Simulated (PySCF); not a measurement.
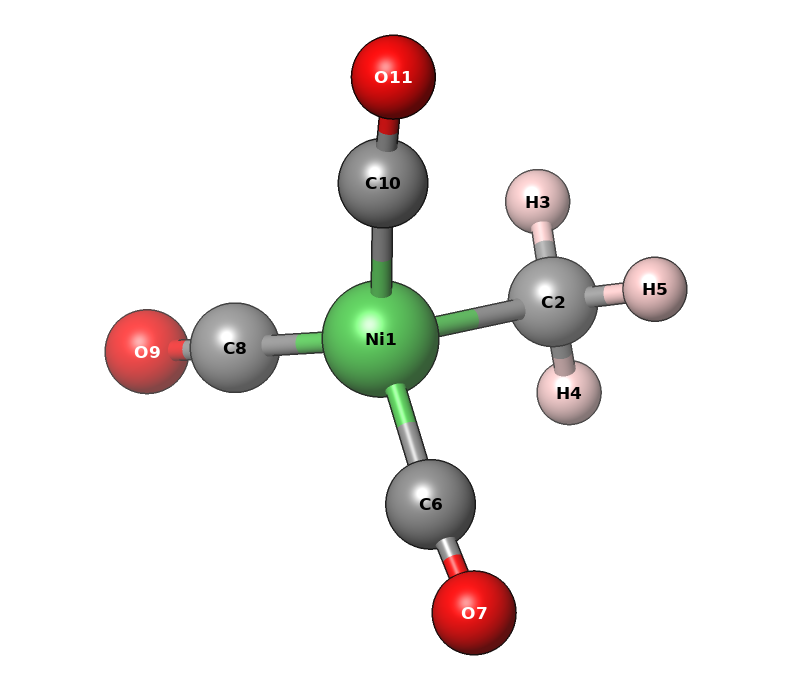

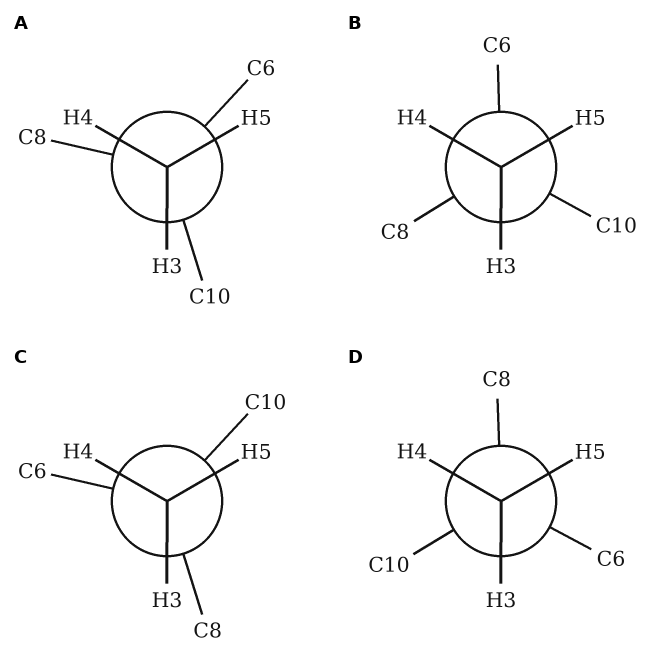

Distant atoms are faded towards the background colour. Bonds that would overlap in a projection are set slightly apart. The species has charge −1 and is a spin singlet. The geometry was computed by an optimisation with PBE0-D3(BJ)/def2-SVP. No frequency run is at hand to confirm it as a minimum.

Which Newman projection shows the view along C2–Ni1, with C2 in front?

B. The torsion angle H3–C2–Ni1–C6 is 178°, antiperiplanar (anti).

Run time: the PBE0-D3(BJ)/def2-SVP geometry optimisation behind this (11 atoms in its input) needed 91 s of wall time on one thread of Arm Neoverse V2, with a peak memory of 0.54 GiB. The host was shared with other jobs.
